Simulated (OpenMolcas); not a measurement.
**SiH4 (SMILES [H][Si]([H])([H])[H]), step by step**

We compute a single-point energy (UHF/STO-3G), then a single-point energy (CASSCF(2,2)/STO-3G), then the energy (CASPT2(2,2)/STO-3G), then the energy (SC-NEVPT2(2,2)/STO-3G), then the energy (MRCI(2,2)/STO-3G) of SiH4. 

Program for the calculation: OpenMolcas 26.06.

### Step 1. The system as given

The species is SiH4 (5 atoms), meant as a singlet with charge 0. SMILES: `[H][Si]([H])([H])[H]`. The Si1–H2 distance was set to 2.557 Å, away from the relaxed value. At this shape a bond of the SMILES string is far longer than usual.

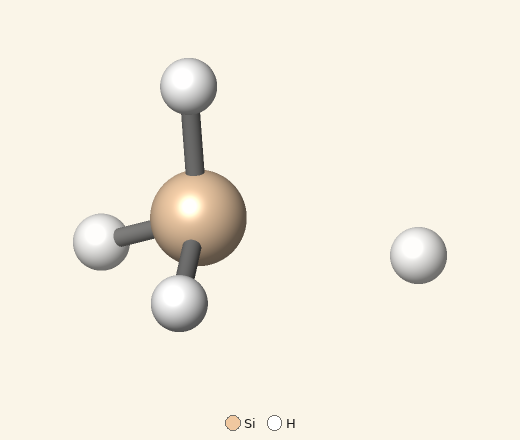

The structure, seen from a chosen angle (silicon light orange, hydrogen white).

### Step 2. The energy at UHF/STO-3G (run 1)

The input, step1.inp:

```
&GATEWAY
BasLib=$CurrDir
Coord
5
angstrom
Si      -0.008370       0.014503      -1.095519
H        0.011300      -0.019430       1.460880
H        1.365020       0.025803      -1.593369
H       -0.705010       1.211243      -1.561329
H       -0.696660      -1.173947      -1.593099
Basis=STO-3G
Group=NoSym
&SEWARD
&SCF
UHF
Scramble=0.25
PrOrbitals=1 1
```

The basis set STO-3G is read from a file made from the Basis Set Exchange's data (not shown).

On the command line:

```bash
$ export MOLCAS_MEM=1860
$ pymolcas step1.inp > step1.log
```

The log of the run (excerpt; [...] marks lines left out):

```text
--- Start Module: gateway ---
[...]
--- Stop Module: gateway /rc=_RC_ALL_IS_WELL_ ---
--- Start Module: seward ---
[...]
      Basis functions           13
--- Stop Module: seward /rc=_RC_ALL_IS_WELL_ ---
--- Start Module: scf ---
[...]
       Convergence after  17 Iterations
[...]
::    Total SCF energy                               -287.7553965062
[...]
      Total spin, S                                     0.5480012262
[...]
      Total electronic charge=   18.000000
      Total            charge=   -0.000000
[...]
      Dipole Moment (debye):
      Origin of the operator (angstrom)=   -0.0081    0.0141   -1.0610
                   X=  3.2190E-03               Y= -5.2525E-03               Z=  3.8832E-01           Total=  3.8837E-01
      Quadrupole Moment (debye*angstrom):
[...]
--- Stop Module: scf /rc=_RC_ALL_IS_WELL_ ---
[...]
```

Run time: 1.8 s. Hardware: 1 thread of Intel Xeon Platinum 8488C (Sapphire Rapids), shared host; peak memory 0.37 GiB.

### Step 3. A single-point energy at CASSCF(2,2)/STO-3G (run 2)

The input, step2.inp:

```
* H4Si CASSCF
&GATEWAY
BasLib = $CurrDir
Coord
5
angstrom
Si      -0.008370       0.014503      -1.095519
H        0.011300      -0.019430       1.460880
H        1.365020       0.025803      -1.593369
H       -0.705010       1.211243      -1.561329
H       -0.696660      -1.173947      -1.593099
Basis = STO-3G
Group = NoSym
&SEWARD
&RASSCF
FileOrb = $CurrDir/step1.UnaOrb
Spin = 1
Nactel = 2 0 0
Inactive = 8
Ras2 = 2
OrbListing = Nothing
```

The basis set STO-3G is read from a file made from the Basis Set Exchange's data (not shown).

On the command line:

```bash
$ export MOLCAS_MEM=1860
$ pymolcas step2.inp > step2.log
```

The log of the run (excerpt; [...] marks lines left out):

```text
--- Start Module: gateway ---
[...]
--- Stop Module: gateway /rc=_RC_ALL_IS_WELL_ ---
--- Start Module: seward ---
[...]
      Basis functions           13
--- Stop Module: seward /rc=_RC_ALL_IS_WELL_ ---
--- Start Module: rasscf ---
[...]
      Number of active orbitals                  2
[...]
      Spin quantum number                      0.0
[...]
      Active orbitals                            2
[...]
      Number of CSFs                             3
[...]
      Number of root(s) required                 1
[...]
      Convergence after  6 iterations
[...]
      printout of CI-coefficients larger than  0.05 for root  1
      energy=    -287.776368
      conf/sym  11     Coeff  Weight
             1  20  -0.90046 0.81083
             3  02   0.43494 0.18917
      Natural orbitals and occupation numbers for root  1
      sym 1:   1.621661   0.378339
      ************************************************************************************************************************
      *                                                    Final results                                                     *
[...]
::    RASSCF root number  1 Total energy:   -287.77636827
[...]
      Total electronic charge=   18.000000
      Total            charge=   -0.000000
[...]
      Dipole Moment (debye):
      Origin of the operator (angstrom)=   -0.0081    0.0141   -1.0610
                   X=  1.8278E-03               Y= -2.8110E-03               Z=  2.0447E-01           Total=  2.0450E-01
      Quadrupole Moment (debye*angstrom):
[...]
--- Stop Module: rasscf /rc=_RC_ALL_IS_WELL_ ---
[...]
```

Wall time 1.6 s (1 thread of Intel Xeon Platinum 8488C (Sapphire Rapids), shared host); peak memory 0.37 GiB.

### Step 4. A single-point energy at CASPT2(2,2)/STO-3G (run 3)

The input, step3.input:

```
&GATEWAY
  BasLib=$CurrDir
  Coord
  5
  angstrom
  Si      -0.008370       0.014503      -1.095519
  H        0.011300      -0.019430       1.460880
  H        1.365020       0.025803      -1.593369
  H       -0.705010       1.211243      -1.561329
  H       -0.696660      -1.173947      -1.593099
  Basis=STO-3G
  Group=NoSym

&SEWARD

&RASSCF
  FileOrb=$CurrDir/step2.RasOrb
  Spin=1
  Nactel=2 0 0
  Inactive=8
  Ras2=2
  OrbListing=Nothing

&CASPT2
  Imaginary=0.1
  Frozen=5
```

The basis set STO-3G is read from a file made from the Basis Set Exchange's data (not shown).

On the command line:

```bash
$ export MOLCAS_MEM=1860
$ pymolcas step3.input > step3.log
```

The log of the run (excerpt; [...] marks lines left out):

```text
--- Start Module: gateway ---
[...]
--- Stop Module: gateway /rc=_RC_ALL_IS_WELL_ ---
[...]
      Basis functions           13
[...]
--- Start Module: rasscf ---
[...]
      Number of active orbitals                  2
[...]
      Spin quantum number                      0.0
[...]
      Active orbitals                            2
[...]
      Number of CSFs                             3
[...]
      Number of root(s) required                 1
[...]
      Convergence after  4 iterations
[...]
      printout of CI-coefficients larger than  0.05 for root  1
      energy=    -287.776368
      conf/sym  11     Coeff  Weight
             1  20  -0.90046 0.81083
             3  02   0.43494 0.18917
      Natural orbitals and occupation numbers for root  1
      sym 1:   1.621661   0.378339
      ************************************************************************************************************************
      *                                                    Final results                                                     *
[...]
::    RASSCF root number  1 Total energy:   -287.77636827
[...]
      Total electronic charge=   18.000000
      Total            charge=   -0.000000
[...]
      Dipole Moment (debye):
      Origin of the operator (angstrom)=   -0.0081    0.0141   -1.0610
                   X=  1.8278E-03               Y= -2.8110E-03               Z=  2.0447E-01           Total=  2.0450E-01
      Quadrupole Moment (debye*angstrom):
[...]
--- Stop Module: rasscf /rc=_RC_ALL_IS_WELL_ ---
--- Start Module: caspt2 ---
[...]
 ###    WARNING: User changed nr of frozen orbitals.                         ###
 ###############################################################################
[...]
      E2 (Variational):          -0.0351858381
      Total energy:            -287.8115541095
[...]
      Reference weight:           0.98253
[...]
::    CASPT2 Root  1     Total energy:   -287.81155411
[...]
--- Stop Module: caspt2 /rc=_RC_ALL_IS_WELL_ ---
[...]
```

Run time: 1.7 s. Hardware: 1 thread of Intel Xeon Platinum 8488C (Sapphire Rapids), shared host; peak memory 0.37 GiB.

### Step 5. A single-point energy at SC-NEVPT2(2,2)/STO-3G (run 4)

The input, step4.input:

```
&gateway
 baslib=$CurrDir
 coord
 5
 angstrom
 Si      -0.008370       0.014503      -1.095519
 H        0.011300      -0.019430       1.460880
 H        1.365020       0.025803      -1.593369
 H       -0.705010       1.211243      -1.561329
 H       -0.696660      -1.173947      -1.593099
 basis=STO-3G
 group=NoSym

&seward

&rasscf
 fileorb=$CurrDir/step2.RasOrb
 spin=1
 nactel=2 0 0
 inactive=8
 ras2=2
 orblisting=Nothing

&caspt2
 sc-nevpt2
 frozen=5
```

The basis set STO-3G is read from a file made from the Basis Set Exchange's data (not shown).

On the command line:

```bash
$ export MOLCAS_MEM=1860
$ pymolcas step4.input > step4.log
```

The log of the run (excerpt; [...] marks lines left out):

```text
--- Start Module: gateway ---
[...]
--- Stop Module: gateway /rc=_RC_ALL_IS_WELL_ ---
[...]
      Basis functions           13
[...]
--- Start Module: rasscf ---
[...]
      Number of active orbitals                  2
[...]
      Spin quantum number                      0.0
[...]
      Active orbitals                            2
[...]
      Number of CSFs                             3
[...]
      Number of root(s) required                 1
[...]
      Convergence after  4 iterations
[...]
      printout of CI-coefficients larger than  0.05 for root  1
      energy=    -287.776368
      conf/sym  11     Coeff  Weight
             1  20  -0.90046 0.81083
             3  02   0.43494 0.18917
      Natural orbitals and occupation numbers for root  1
      sym 1:   1.621661   0.378339
      ************************************************************************************************************************
      *                                                    Final results                                                     *
[...]
::    RASSCF root number  1 Total energy:   -287.77636827
[...]
      Total electronic charge=   18.000000
      Total            charge=   -0.000000
[...]
      Dipole Moment (debye):
      Origin of the operator (angstrom)=   -0.0081    0.0141   -1.0610
                   X=  1.8278E-03               Y= -2.8110E-03               Z=  2.0447E-01           Total=  2.0450E-01
      Quadrupole Moment (debye*angstrom):
[...]
--- Stop Module: rasscf /rc=_RC_ALL_IS_WELL_ ---
--- Start Module: caspt2 ---
[...]
 ###    WARNING: User changed nr of frozen orbitals.                         ###
 ###############################################################################
[...]
      E2 (Variational):          -0.0346841450
[...]
      E2 (Variational):          -0.0346670199
      Total energy:            -287.8110352913
[...]
      Reference weight:           0.98301
[...]
::    SC-NEVPT2 Root  1     Total energy:   -287.81103529
[...]
--- Stop Module: caspt2 /rc=_RC_ALL_IS_WELL_ ---
[...]
```

Wall time 1.6 s (1 thread of Intel Xeon Platinum 8488C (Sapphire Rapids), shared host); peak memory 0.37 GiB.

### Step 6. A single-point energy at MRCI(2,2)/STO-3G (run 5)

The input, step5.inp:

```
&gateway
  baslib
  $CurrDir
  coord
  5
  angstrom
  Si      -0.008370       0.014503      -1.095519
  H        0.011300      -0.019430       1.460880
  H        1.365020       0.025803      -1.593369
  H       -0.705010       1.211243      -1.561329
  H       -0.696660      -1.173947      -1.593099
  basis
  STO-3G
  group
  NoSym

&seward

&rasscf
  fileorb
  $CurrDir/step2.RasOrb
  spin
  1
  nactel
  2 0 0
  inactive
  8
  ras2
  2
  orblisting
  Nothing

&motra
  lumorb
  frozen
  5

&guga
  electrons
  8
  spin
  1
  inactive
  3
  active
  2
  ciall
  1

&mrci
  sdci
```

The basis set STO-3G is read from a file made from the Basis Set Exchange's data (not shown).

On the command line:

```bash
$ export MOLCAS_MEM=1860
$ pymolcas step5.inp > step5.log
```

The log of the run (excerpt; [...] marks lines left out):

```text
--- Start Module: gateway ---
[...]
--- Stop Module: gateway /rc=_RC_ALL_IS_WELL_ ---
[...]
      Basis functions           13
[...]
      Number of active orbitals                  2
[...]
      Spin quantum number                      0.0
[...]
      Active orbitals                            2
[...]
      Number of CSFs                             3
[...]
      Number of root(s) required                 1
[...]
      Convergence after  4 iterations
[...]
      printout of CI-coefficients larger than  0.05 for root  1
      energy=    -287.776368
      conf/sym  11     Coeff  Weight
             1  20  -0.90046 0.81083
             3  02   0.43494 0.18917
      Natural orbitals and occupation numbers for root  1
      sym 1:   1.621661   0.378339
      ************************************************************************************************************************
      *                                                    Final results                                                     *
[...]
::    RASSCF root number  1 Total energy:   -287.77636827
[...]
      Dipole Moment (debye):
      Origin of the operator (angstrom)=   -0.0081    0.0141   -1.0610
                   X=  1.8278E-03               Y= -2.8110E-03               Z=  2.0447E-01           Total=  2.0450E-01
      Quadrupole Moment (debye*angstrom):
[...]
      *** WARNING: Default frozen orbitals is overwritten by user input.
      *** Default values:   2
[...]
--- Start Module: guga ---
[...]
--- Stop Module: guga /rc=_RC_ALL_IS_WELL_ ---
--- Start Module: mrci ---
[...]
       (But an ACPF correction will be computed)
       USE THE DEFAULT ACPF G-VALUE GFAC=  0.25000000000000000
[...]
                      CI ENERGY:  -287.82839408
[...]
                ACPF CORRECTION:    -0.00154876
[...]
      Total electronic charge=   18.000000
      Total            charge=   -0.000000
[...]
     ACPF CORRECTION:     -0.00154876
[...]
  CI State   1     Total energy:   -287.82839408     QDav:     -0.00208571     QACPF:     -0.00154876
[...]
--- Stop Module: mrci /rc=_RC_ALL_IS_WELL_ ---
[...]
```

Run time: 1.7 s. Hardware: 1 thread of Intel Xeon Platinum 8488C (Sapphire Rapids), shared host; peak memory 0.37 GiB.

### Step 7. Summary of results

| quantity | value |
| --- | --- |
| run 1, UHF/STO-3G: total energy | -287.75540 Eh |
| run 1, UHF/STO-3G: dipole moment | 0.39 D |
| run 1, UHF/STO-3G: HOMO energy | -7.00 eV |
| run 1, UHF/STO-3G: LUMO energy | 6.56 eV |
| run 1, UHF/STO-3G: HOMO–LUMO gap | 13.56 eV |
| run 1, UHF/STO-3G: ⟨S²⟩ | 0.848 |
| run 2, CASSCF(2,2)/STO-3G: total energy | -287.77637 Eh |
| run 2, CASSCF(2,2)/STO-3G: dipole moment (CASSCF density) | 0.20 D |
| run 3, CASPT2(2,2)/STO-3G: total energy | -287.81155 Eh |
| run 3, CASPT2(2,2)/STO-3G: dipole moment (CASSCF density) | 0.20 D |
| run 4, SC-NEVPT2(2,2)/STO-3G: total energy | -287.81104 Eh |
| run 4, SC-NEVPT2(2,2)/STO-3G: dipole moment (CASSCF density) | 0.20 D |
| run 5, MRCI(2,2)/STO-3G: total energy | -287.82839 Eh |
| run 5, MRCI(2,2)/STO-3G: dipole moment (CASSCF density) | 0.20 D |

What this shows: ⟨S²⟩ (run 1, UHF/STO-3G) is 0.85 where a pure singlet has 0.00: the reference is spin-contaminated. Mulliken charges (run 2, CASSCF(2,2)/STO-3G) run from -0.16 on H3 to +0.53 on Si1. Mulliken charges (run 3, CASPT2(2,2)/STO-3G) of the CASSCF density run from -0.16 on H3 to +0.53 on Si1. Mulliken charges (run 5, MRCI(2,2)/STO-3G) of the CASSCF density run from -0.16 on H3 to +0.53 on Si1.
